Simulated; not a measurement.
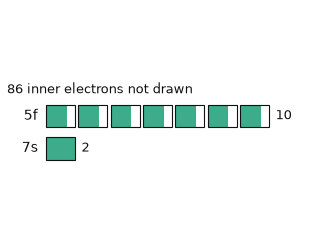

*The outer shells as the input fills them: a box for each of the 2l + 1 orbitals, shaded by the share of the shell that is filled, with the electron count at the right.*

Run report: Fm²⁺, atomic calculation

- system: Fm²⁺ (Z = 100, 98 electrons) in the configuration [Rn] 5f10 7s2 (5f5/2: 6, 5f7/2: 4).
- method: Dirac Kohn-Sham, PBEsol, spin-unpolarised, spherical densities, finite nucleus (the in-house radial solver)

**Results in brief**

```tsv
quantity	value
outcome	converged
total energy	−34871.8401 hartree
kinetic energy	44874.8089 hartree
electron–nucleus energy	−91950.2953 hartree
Hartree energy	12755.1204 hartree
exchange–correlation energy	−551.474166 hartree
radius at density 0.001 e/bohr³	4.38 bohr
SCF iterations	16
hardware	1 CPU thread, shared host
```

**Input**
```
Z 100
configuration [Rn] 5f10 7s2
relativity Dirac
functional pbe_sol,pbe_sol
spin unpolarised
j_filling energy
nucleus finite rms 5.8852 fm
c 137.035999084
```

Energies in input and log are in hartree, lengths in bohr (the nuclear radius in fm).

Launched within a batch (the task file carries these settings):
```bash
python <driver script> task.json out
```

**Log**
```
1s1/2   1   2.0000       -5222.87505206
2s1/2   1   2.0000       -1008.65789125
2p1/2   1   2.0000        -977.14508084
2p3/2   1   4.0000        -762.41854438
3s1/2   1   2.0000        -261.96484472
3p1/2   1   2.0000        -247.18286037
3p3/2   1   4.0000        -196.64061070
3d3/2   1   4.0000        -173.29722804
3d5/2   1   6.0000        -163.58213856
4s1/2   1   2.0000         -70.58850008
4p1/2   1   2.0000         -63.68145968
4p3/2   1   4.0000         -49.95652200
4d3/2   1   4.0000         -39.02686095
4d5/2   1   6.0000         -36.58957736
4f5/2   1   6.0000         -22.18356603
4f7/2   1   8.0000         -21.50645240
5s1/2   1   2.0000         -17.01871090
5p1/2   1   2.0000         -14.15449912
5p3/2   1   4.0000         -10.58510504
5d3/2   1   4.0000          -6.38034514
5d5/2   1   6.0000          -5.84959383
5f5/2   1   6.0000          -1.22425441
5f7/2   1   4.0000          -1.14417780
6s1/2   1   2.0000          -3.14745485
6p1/2   1   2.0000          -2.26387369
6p3/2   1   4.0000          -1.65954170
7s1/2   1   2.0000          -0.71069747
Etot -34871.84014952407
Ekin 44874.80886184405
Encl -91950.29528256378
Eh 12755.12043724865
Exc -551.474166052998
err 9.243970297652905e-09
it 16
```

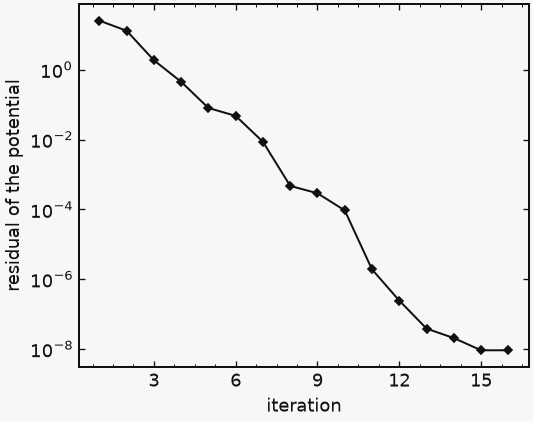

*Convergence: residual of the potential against the iteration.*

The residual falls almost steadily, with no more than small rises or pauses. It goes from 26 to 9.2×10⁻⁹ in 16 steps.

**Slater integrals of the outer shells (hartree)**

| integral | value |
| --- | --- |
| F0(7s1/2,7s1/2) | 0.3027 |
| F0(7s1/2,5f7/2) | 0.3807 |
| G3(7s1/2,5f7/2) | 0.0223 |
| F0(7s1/2,5f5/2) | 0.3817 |
| G3(7s1/2,5f5/2) | 0.0212 |
| F0(7s1/2,6p3/2) | 0.3626 |
| G1(7s1/2,6p3/2) | 0.0499 |
| F0(5f7/2,5f7/2) | 0.8657 |

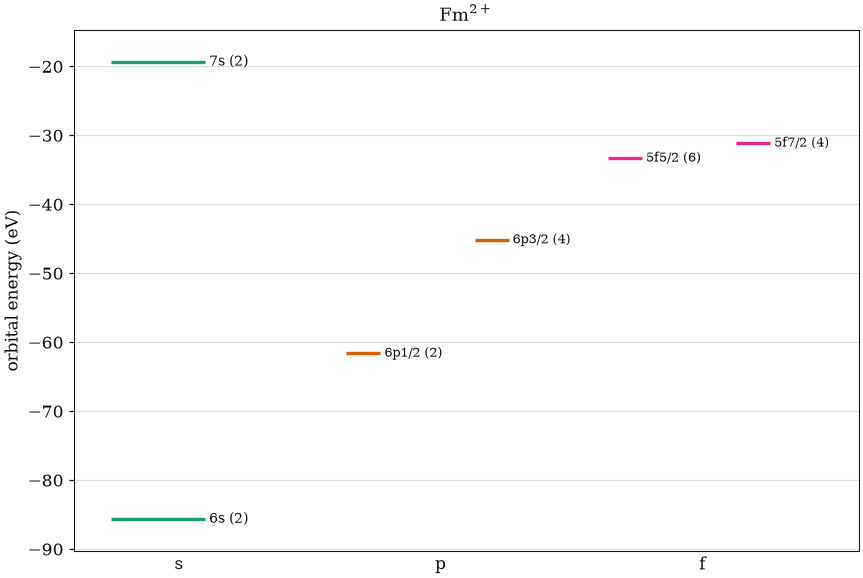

*The outer levels are drawn by angular momentum (occupations in brackets, the lower j at the left of each column).*

The highest occupied level is 7s at −19.3 eV. The highest 5 occupied levels, from the top down, are 7s (−19.3 eV), 5f7/2 (−31.1 eV), 5f5/2 (−33.3 eV), 6p3/2 (−45.2 eV), 6p1/2 (−61.6 eV). Spin-orbit splittings: 5f 2.18 eV, 6p 16.4 eV. The open 5f shell lies under a filled one.

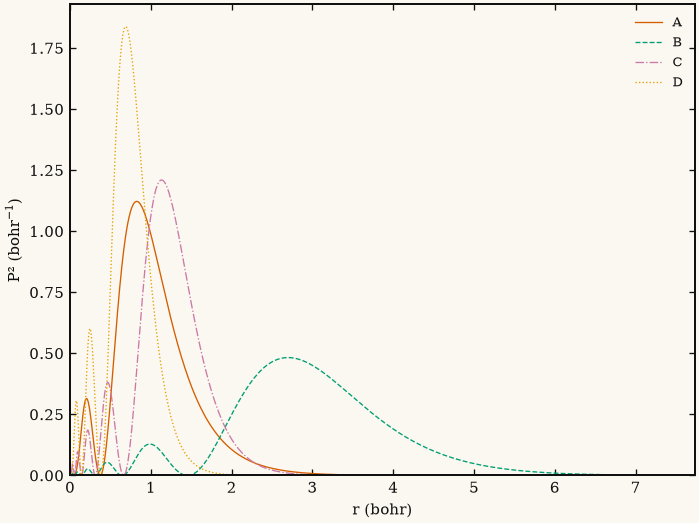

*The radial probability densities P² (large components) of 7s, 5f7/2, 5d5/2 and 6s.*

A is 5f7/2; B is 7s; C is 6s; D is 5d5/2. 5d5/2: outer maximum at 0.688 bohr, ⟨r⟩ = 0.753 bohr, 2 nodes, eigenvalue −159.2 eV; 5f7/2: outer maximum at 0.825 bohr, ⟨r⟩ = 1.05 bohr, 1 node, eigenvalue −31.1 eV; 6s: outer maximum at 1.13 bohr, ⟨r⟩ = 1.23 bohr, 5 nodes, eigenvalue −85.6 eV; 7s: outer maximum at 2.70 bohr, ⟨r⟩ = 2.97 bohr, 6 nodes, eigenvalue −19.3 eV. The innermost lobes are too small to be seen at this scale.

Cost: the run behind this took 0.27 s on one thread (processor not recorded).
